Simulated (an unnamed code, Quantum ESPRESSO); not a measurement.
# Evanescent states of SrZrO3, cubic perovskite type, lattice constant set to 4.117 Å, part 2 of 4

Wanted: the complex band structure of SrZrO3, cubic perovskite type, lattice constant set to 4.117 Å, as for a tunnel barrier.

Quantum ESPRESSO 7.5; plane-wave DFT, LDA, GBRV ultrasoft pseudopotentials; cross-check by the unnamed code with PAW datasets.

So far. Step 2 (SCF with pw.x): The run needed 10 iterations to bring the estimated error under 1e-09 Ry.

The structure was built from a prototype and need not be the compound's stable phase.

**3. Complex band structure**

Level of this step: complex band structure by pwcond; plane-wave DFT, LDA, GBRV ultrasoft pseudopotentials (Quantum ESPRESSO).

ikind = 0 solves one period of the crystal for all kz, real and complex, at each energy and k across. ewind and epsproj trim the two-dimensional plane-wave basis; nz1 sets the subslabs.

Input file cbs.in:

```
&inputcond
  outdir = './out'
  prefixl = 'scf'
  band_file = 'cbs'
  ikind = 0
  ewind = 4.0
  epsproj = 1e-05
  nz1 = 7
  energy0 = 4.93
  denergy = -0.17
/
4
  0.00000000 0.00000000 1.00000000
  0.50000000 0.00000000 1.00000000
  0.50000000 0.50000000 1.00000000
  0.25000000 0.00000000 1.00000000
42
```

Launch:

```
$ OMP_NUM_THREADS=1 mpirun -n 2 pwcond.x -in cbs.in > cbs.out
```

Log:

```text
[banner, memory and clock lines left out]
Program PWCOND v.7.5 starts

          URL

     ./out/scf.save/

     IMPORTANT: XC functional enforced from input :
     Exchange-correlation= PZ
                           (   1   1   0   0   0   0   0)
     Any further DFT definition will be discarded
     Please, verify this is what you really want

     Check: negative core charge=   -0.000003

     negative rho (up, down):  1.322E-01 0.000E+00
     Reading collected, re-writing distributed wavefunctions

===== INPUT FILE containing the left lead =====

     GEOMETRY:

     lattice parameter (alat)  =       7.7800  a.u.
     the volume                =     470.9114 (a.u.)^3
     the cross section         =      60.5284 (a.u.)^2
     l of the unit cell        =       1.0000 (alat)
     number of atoms/cell      =            5
     number of atomic types    =            3

     crystal axes: (cart. coord. in units of alat)
               a(1) = (  1.0000  0.0000  0.0000 )
               a(2) = (  0.0000  1.0000  0.0000 )
               a(3) = (  0.0000  0.0000  1.0000 )

   Cartesian axes

     site n.     atom                  positions (alat units)
          1        Sr     tau(  1)=(  0.0000  0.0000  1.0000  )
          2        O      tau(  2)=(  0.5000  0.5000  1.0000  )
          3        Zr     tau(  3)=(  0.5000  0.5000  0.5000  )
          4        O      tau(  4)=(  0.5000  0.0000  0.5000  )
          5        O      tau(  5)=(  0.0000  0.5000  0.5000  )

     nr1s                      =           32
     nr2s                      =           32
     nr3s                      =           32
     nr1sx                     =           32
     nr2sx                     =           32
     nr3sx                     =           32
     nr1                       =           36
     nr2                       =           36
     nr3                       =           36
     nr1x                      =           36
     nr2x                      =           36
     nr3x                      =           36

 _______________________________
  Radii of nonlocal spheres:

     type       ibeta     ang. mom.          radius (alat units)
       Sr         1         0                    0.2188
       Sr         2         0                    0.2188
       Sr         3         1                    0.2188
       Sr         4         1                    0.2188
       Sr         5         2                    0.2188
       Sr         6         2                    0.2188
       O          1         0                    0.1610
       O          2         0                    0.1610
       O          3         1                    0.1610
       O          4         1                    0.1610
       O          5         2                    0.1610
       Zr         1         0                    0.2868
       Zr         2         0                    0.2868
       Zr         3         1                    0.2868
       Zr         4         1                    0.2868
       Zr         5         2                    0.2868
       Zr         6         2                    0.2868
----- General information -----

----- Complex band structure calculation -----

     nrx                       =           32
     nry                       =           32
     nz1                       =            7

     energy0               =         4.9E+00
     denergy               =        -1.7E-01
     nenergy               =         42
     ecut2d                =         4.0E+01
     ewind                 =         4.0E+00
     epsproj               =         1.0E-05

     number of k_|| points=    4
                       cryst. coord.
        k(    1) = (   0.0000000   0.0000000), wk =   0.2500000
        k(    2) = (   0.5000000   0.0000000), wk =   0.2500000
        k(    3) = (   0.5000000   0.5000000), wk =   0.2500000
        k(    4) = (   0.2500000   0.0000000), wk =   0.2500000
----- Information about left lead -----

     nocros                   =           31
     noins                    =           44
     norb                     =          106
     norbf                    =          106
     nrz                      =           32

      iorb      type   ibeta   ang. mom.   m       position (alat)
        1        1       1        0        1   taunew(   1)=(  0.0000  0.0000  0.0000)
        2        1       2        0        1   taunew(   2)=(  0.0000  0.0000  0.0000)
        3        1       3        1        1   taunew(   3)=(  0.0000  0.0000  0.0000)
        4        1       3        1        2   taunew(   4)=(  0.0000  0.0000  0.0000)
        5        1       3        1        3   taunew(   5)=(  0.0000  0.0000  0.0000)
        6        1       4        1        1   taunew(   6)=(  0.0000  0.0000  0.0000)
        7        1       4        1        2   taunew(   7)=(  0.0000  0.0000  0.0000)
        8        1       4        1        3   taunew(   8)=(  0.0000  0.0000  0.0000)
        9        1       5        2        1   taunew(   9)=(  0.0000  0.0000  0.0000)
       10        1       5        2        2   taunew(  10)=(  0.0000  0.0000  0.0000)
       11        1       5        2        3   taunew(  11)=(  0.0000  0.0000  0.0000)
       12        1       5        2        4   taunew(  12)=(  0.0000  0.0000  0.0000)
       13        1       5        2        5   taunew(  13)=(  0.0000  0.0000  0.0000)
       14        1       6        2        1   taunew(  14)=(  0.0000  0.0000  0.0000)
       15        1       6        2        2   taunew(  15)=(  0.0000  0.0000  0.0000)
       16        1       6        2        3   taunew(  16)=(  0.0000  0.0000  0.0000)
       17        1       6        2        4   taunew(  17)=(  0.0000  0.0000  0.0000)
       18        1       6        2        5   taunew(  18)=(  0.0000  0.0000  0.0000)
       19        2       1        0        1   taunew(  19)=(  0.5000  0.5000  0.0000)
       20        2       2        0        1   taunew(  20)=(  0.5000  0.5000  0.0000)
       21        2       3        1        1   taunew(  21)=(  0.5000  0.5000  0.0000)
       22        2       3        1        2   taunew(  22)=(  0.5000  0.5000  0.0000)
       23        2       3        1        3   taunew(  23)=(  0.5000  0.5000  0.0000)
       24        2       4        1        1   taunew(  24)=(  0.5000  0.5000  0.0000)
       25        2       4        1        2   taunew(  25)=(  0.5000  0.5000  0.0000)
       26        2       4        1        3   taunew(  26)=(  0.5000  0.5000  0.0000)
       27        2       5        2        1   taunew(  27)=(  0.5000  0.5000  0.0000)
       28        2       5        2        2   taunew(  28)=(  0.5000  0.5000  0.0000)
[...]
40        3       5        2        1   taunew(  40)=(  0.5000  0.5000  0.5000)
       41        3       5        2        2   taunew(  41)=(  0.5000  0.5000  0.5000)
       42        3       5        2        3   taunew(  42)=(  0.5000  0.5000  0.5000)
       43        3       5        2        4   taunew(  43)=(  0.5000  0.5000  0.5000)
       44        3       5        2        5   taunew(  44)=(  0.5000  0.5000  0.5000)
       45        3       6        2        1   taunew(  45)=(  0.5000  0.5000  0.5000)
       46        3       6        2        2   taunew(  46)=(  0.5000  0.5000  0.5000)
       47        3       6        2        3   taunew(  47)=(  0.5000  0.5000  0.5000)
       48        3       6        2        4   taunew(  48)=(  0.5000  0.5000  0.5000)
       49        3       6        2        5   taunew(  49)=(  0.5000  0.5000  0.5000)
       50        2       1        0        1   taunew(  50)=(  0.5000  0.0000  0.5000)
       51        2       2        0        1   taunew(  51)=(  0.5000  0.0000  0.5000)
       52        2       3        1        1   taunew(  52)=(  0.5000  0.0000  0.5000)
       53        2       3        1        2   taunew(  53)=(  0.5000  0.0000  0.5000)
       54        2       3        1        3   taunew(  54)=(  0.5000  0.0000  0.5000)
       55        2       4        1        1   taunew(  55)=(  0.5000  0.0000  0.5000)
       56        2       4        1        2   taunew(  56)=(  0.5000  0.0000  0.5000)
       57        2       4        1        3   taunew(  57)=(  0.5000  0.0000  0.5000)
       58        2       5        2        1   taunew(  58)=(  0.5000  0.0000  0.5000)
       59        2       5        2        2   taunew(  59)=(  0.5000  0.0000  0.5000)
       60        2       5        2        3   taunew(  60)=(  0.5000  0.0000  0.5000)
       61        2       5        2        4   taunew(  61)=(  0.5000  0.0000  0.5000)
       62        2       5        2        5   taunew(  62)=(  0.5000  0.0000  0.5000)
       63        2       1        0        1   taunew(  63)=(  0.0000  0.5000  0.5000)
       64        2       2        0        1   taunew(  64)=(  0.0000  0.5000  0.5000)
       65        2       3        1        1   taunew(  65)=(  0.0000  0.5000  0.5000)
       66        2       3        1        2   taunew(  66)=(  0.0000  0.5000  0.5000)
       67        2       3        1        3   taunew(  67)=(  0.0000  0.5000  0.5000)
       68        2       4        1        1   taunew(  68)=(  0.0000  0.5000  0.5000)
       69        2       4        1        2   taunew(  69)=(  0.0000  0.5000  0.5000)
       70        2       4        1        3   taunew(  70)=(  0.0000  0.5000  0.5000)
       71        2       5        2        1   taunew(  71)=(  0.0000  0.5000  0.5000)
       72        2       5        2        2   taunew(  72)=(  0.0000  0.5000  0.5000)
       73        2       5        2        3   taunew(  73)=(  0.0000  0.5000  0.5000)
       74        2       5        2        4   taunew(  74)=(  0.0000  0.5000  0.5000)
       75        2       5        2        5   taunew(  75)=(  0.0000  0.5000  0.5000)
       76        1       1        0        1   taunew(  76)=(  0.0000  0.0000  1.0000)
       77        1       2        0        1   taunew(  77)=(  0.0000  0.0000  1.0000)
       78        1       3        1        1   taunew(  78)=(  0.0000  0.0000  1.0000)
       79        1       3        1        2   taunew(  79)=(  0.0000  0.0000  1.0000)
       80        1       3        1        3   taunew(  80)=(  0.0000  0.0000  1.0000)
       81        1       4        1        1   taunew(  81)=(  0.0000  0.0000  1.0000)
       82        1       4        1        2   taunew(  82)=(  0.0000  0.0000  1.0000)
       83        1       4        1        3   taunew(  83)=(  0.0000  0.0000  1.0000)
       84        1       5        2        1   taunew(  84)=(  0.0000  0.0000  1.0000)
       85        1       5        2        2   taunew(  85)=(  0.0000  0.0000  1.0000)
       86        1       5        2        3   taunew(  86)=(  0.0000  0.0000  1.0000)
       87        1       5        2        4   taunew(  87)=(  0.0000  0.0000  1.0000)
       88        1       5        2        5   taunew(  88)=(  0.0000  0.0000  1.0000)
       89        1       6        2        1   taunew(  89)=(  0.0000  0.0000  1.0000)
       90        1       6        2        2   taunew(  90)=(  0.0000  0.0000  1.0000)
       91        1       6        2        3   taunew(  91)=(  0.0000  0.0000  1.0000)
       92        1       6        2        4   taunew(  92)=(  0.0000  0.0000  1.0000)
       93        1       6        2        5   taunew(  93)=(  0.0000  0.0000  1.0000)
       94        2       1        0        1   taunew(  94)=(  0.5000  0.5000  1.0000)
       95        2       2        0        1   taunew(  95)=(  0.5000  0.5000  1.0000)
       96        2       3        1        1   taunew(  96)=(  0.5000  0.5000  1.0000)
       97        2       3        1        2   taunew(  97)=(  0.5000  0.5000  1.0000)
       98        2       3        1        3   taunew(  98)=(  0.5000  0.5000  1.0000)
       99        2       4        1        1   taunew(  99)=(  0.5000  0.5000  1.0000)
      100        2       4        1        2   taunew( 100)=(  0.5000  0.5000  1.0000)
      101        2       4        1        3   taunew( 101)=(  0.5000  0.5000  1.0000)
      102        2       5        2        1   taunew( 102)=(  0.5000  0.5000  1.0000)
      103        2       5        2        2   taunew( 103)=(  0.5000  0.5000  1.0000)
      104        2       5        2        3   taunew( 104)=(  0.5000  0.5000  1.0000)
      105        2       5        2        4   taunew( 105)=(  0.5000  0.5000  1.0000)
      106        2       5        2        5   taunew( 106)=(  0.5000  0.5000  1.0000)
 ngper, shell number =          193          29
 ngper, n2d =          193         128
---  E-Ef =    4.9300000  k =    0.0000000   0.0000000
---  ie =          1  ik =          1
 Nchannels of the left tip =            5
 Right moving states:
   k1(2pi/a)   k2(2pi/a)   E-Ef (eV)
   0.0552431   0.0000000   4.9300000
   0.0594077   0.0000000   4.9300000
   0.1387413   0.0000000   4.9300000
   0.2962492  -0.0000000   4.9300000
   0.2962492  -0.0000000   4.9300000
 Left moving states:
   k1(2pi/a)   k2(2pi/a)   E-Ef (eV)
  -0.0552431   0.0000000   4.9300000
  -0.0594077   0.0000000   4.9300000
  -0.1387414   0.0000000   4.9300000
  -0.2962492  -0.0000000   4.9300000
  -0.2962492  -0.0000000   4.9300000

---  E-Ef =    4.7600000  k =    0.0000000   0.0000000
---  ie =          2  ik =          1
 Nchannels of the left tip =            3
 Right moving states:
   k1(2pi/a)   k2(2pi/a)   E-Ef (eV)
   0.1030796   0.0000000   4.7600000
   0.2750515  -0.0000000   4.7600000
   0.2750515  -0.0000000   4.7600000
 Left moving states:
   k1(2pi/a)   k2(2pi/a)   E-Ef (eV)
  -0.1030797   0.0000000   4.7600000
  -0.2750515  -0.0000000   4.7600000
  -0.2750515  -0.0000000   4.7600000
[... further energies and points left out ...]
---  E-Ef =   -1.8700000  k =    0.2500000   0.0000000
---  ie =         41  ik =          4
 Nchannels of the left tip =            2
 Right moving states:
   k1(2pi/a)   k2(2pi/a)   E-Ef (eV)
  -0.1350475   0.0000000  -1.8700000
  -0.2313553   0.0000000  -1.8700000
 Left moving states:
   k1(2pi/a)   k2(2pi/a)   E-Ef (eV)
   0.1350475   0.0000000  -1.8700000
   0.2313553   0.0000000  -1.8700000

---  E-Ef =   -2.0400000  k =    0.2500000   0.0000000
---  ie =         42  ik =          4
 Nchannels of the left tip =            4
 Right moving states:
   k1(2pi/a)   k2(2pi/a)   E-Ef (eV)
  -0.0450482   0.0000000  -2.0400000
  -0.1699034   0.0000000  -2.0400000
  -0.1796629   0.0000000  -2.0400000
  -0.3140228   0.0000000  -2.0400000
 Left moving states:
   k1(2pi/a)   k2(2pi/a)   E-Ef (eV)
   0.0450483   0.0000000  -2.0400000
   0.1699034   0.0000000  -2.0400000
   0.1796629   0.0000000  -2.0400000
   0.3140228   0.0000000  -2.0400000

Note: The following floating-point exceptions are signalling: IEEE_UNDERFLOW_FLAG IEEE_DENORMAL
Note: The following floating-point exceptions are signalling: IEEE_UNDERFLOW_FLAG IEEE_DENORMAL
```

Read from the output:

- peak of the smallest κ at the zone centre: 0.287 Å⁻¹
- energy of the peak at the zone centre: 2.04 eV
- peak of the smallest κ at (1/2, 0): 0.322 Å⁻¹
- peak of the smallest κ at (1/4, 0): 0.308 Å⁻¹

K across = (0, 0) in the cell's reciprocal vectors; values within 0.0025 1/Å of each other count once, columns are sorted by size at each energy, a dash where no further value was kept. The Im kz of the slowest decaying states by energy, zero at the highest filled level of the SCF mesh:

```
energy (eV)  decay 1 (Å⁻¹)  decay 2 (Å⁻¹)  decay 3 (Å⁻¹)
     -2.040          0.243          0.337          0.935
     -1.530          0.225          0.428          0.905
     -1.020          0.077          0.096          0.354
     -0.510          0.327          0.341           0.42
      0.000          0.123          0.269          0.422
      0.510          0.199          0.325          0.463
      1.020          0.242          0.334           0.48
      1.530           0.27          0.322          0.474
      2.040          0.287          0.292           0.46
      2.550          0.238          0.295          0.438
      3.060           0.14           0.29          0.362
      3.570          0.264          0.378           0.46
      4.080          0.197          0.312          0.338
      4.420            0.1          0.245           0.27
```

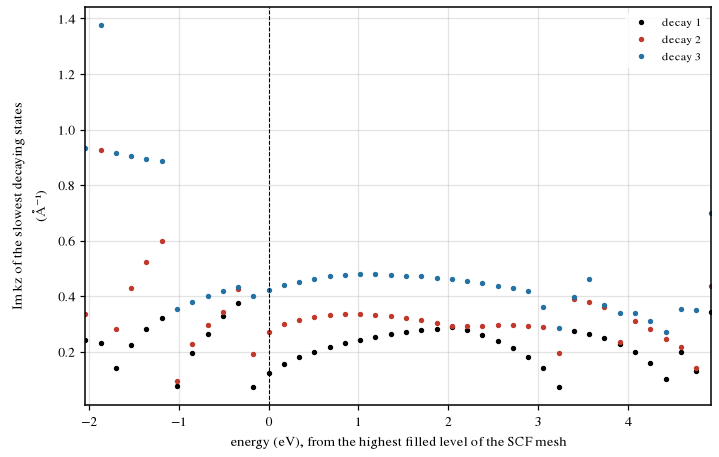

Im kz of the slowest decaying states against energy.

K across = (0, 0) in the cell's reciprocal vectors. Table of Re kz of states that move upwards by energy, zero at the highest filled level of the SCF mesh:

```
energy (eV)  channel 1 (Å⁻¹)  channel 2 (Å⁻¹)  channel 3 (Å⁻¹)  channel 4 (Å⁻¹)  channel 5 (Å⁻¹)  channel 6 (Å⁻¹)
     -2.040           -0.527           -0.514           -0.514           -0.209                -                -
     -1.530           -0.465           -0.375           -0.375           -0.351                -                -
     -1.020           -0.241                -                -                -                -                -
     -0.510           -0.128                -                -                -                -                -
      0.000                -                -                -                -                -                -
      0.510                -                -                -                -                -                -
      1.020                -                -                -                -                -                -
      1.530                -                -                -                -                -                -
      2.040                -                -                -                -                -                -
      2.550                -                -                -                -                -                -
      3.060                -                -                -                -                -                -
      3.570            0.162            0.162            0.455                -                -                -
      4.080            0.287            0.287                -                -                -                -
      4.420            0.355            0.355                -                -                -                -
```

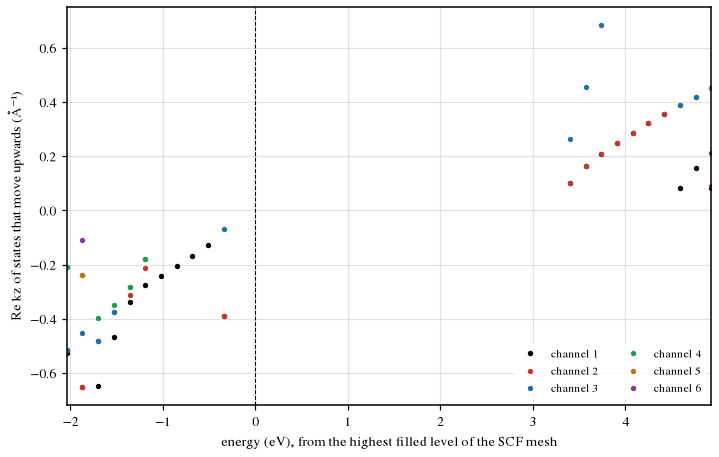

Re kz of states that move upwards against energy.

K across = (1/2, 0) in the cell's reciprocal vectors; values within 0.0025 1/Å of each other count once, columns are sorted by size at each energy, a dash where no further value was kept. Im kz of the slowest decaying states against energy, zero at the highest filled level of the SCF mesh:

```
energy (eV)  decay 1 (Å⁻¹)  decay 2 (Å⁻¹)  decay 3 (Å⁻¹)
     -2.040          0.201          0.225          0.519
     -1.530          0.223          0.361           0.47
     -1.020          0.397           0.57          0.673
     -0.510          0.539          0.626          0.832
      0.000          0.157           0.16          0.298
      0.510          0.223          0.358          0.553
      1.020          0.264          0.373          0.583
      1.530          0.292          0.367          0.593
      2.040          0.313          0.345          0.591
      2.550          0.307          0.326          0.579
      3.060          0.246          0.335           0.56
      3.570          0.133          0.339          0.531
      4.080          0.339          0.492           0.62
      4.420          0.337          0.459            0.6
```

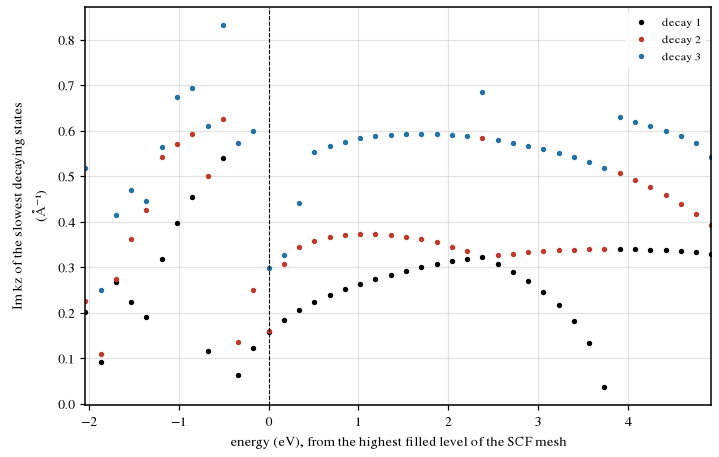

Im kz of the slowest decaying states, plotted against energy.

K across = (1/2, 1/2) in the cell's reciprocal vectors; values within 0.0025 1/Å of each other count once, columns are sorted by size at each energy, a dash where no further value was kept. The Im kz of the slowest decaying states by energy, zero at the highest filled level of the SCF mesh:

```
energy (eV)  decay 1 (Å⁻¹)  decay 2 (Å⁻¹)  decay 3 (Å⁻¹)
      -2.04          0.152          0.541          0.977
      -1.53          0.076           0.59           1.00
      -1.02          0.627           1.01           1.04
      -0.51          0.103          0.654          0.833
       0.00          0.017          0.195          0.674
       0.17          0.191          0.215          0.554
       0.68           0.26          0.363          0.692
       1.19          0.292          0.457          0.699
       1.70          0.315          0.516          0.702
       2.21          0.332          0.551            0.7
       2.72          0.344          0.566          0.694
       3.40          0.353          0.561          0.679
       3.91          0.355          0.539          0.662
       4.42          0.353          0.502          0.641
       4.93          0.346          0.448          0.577
```

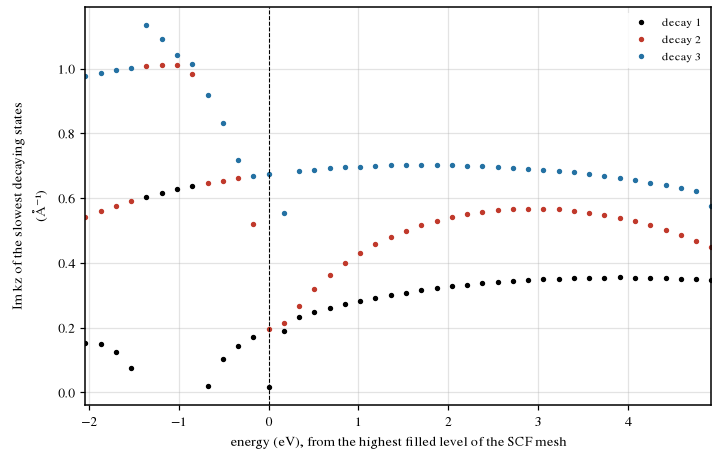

Im kz of the slowest decaying states, plotted against energy.

(Continued in part 3 of 4.)

[Logs are printed without paths, hosts, clocks, repeated set-up lines and the standing remarks that a program may print on its own settings, such as how far it seeks lower states.]

[Hosts, paths, dates, database ids (printed as entryN), source tags and the programs' standing remarks are cut or masked in the printed files.]

[Maps of the electrostatic potential energy from the unnamed code leave out the sawtooth potential of an applied field or a dipole correction, so their vacuum need not be flat; planar profiles and work functions include it.]
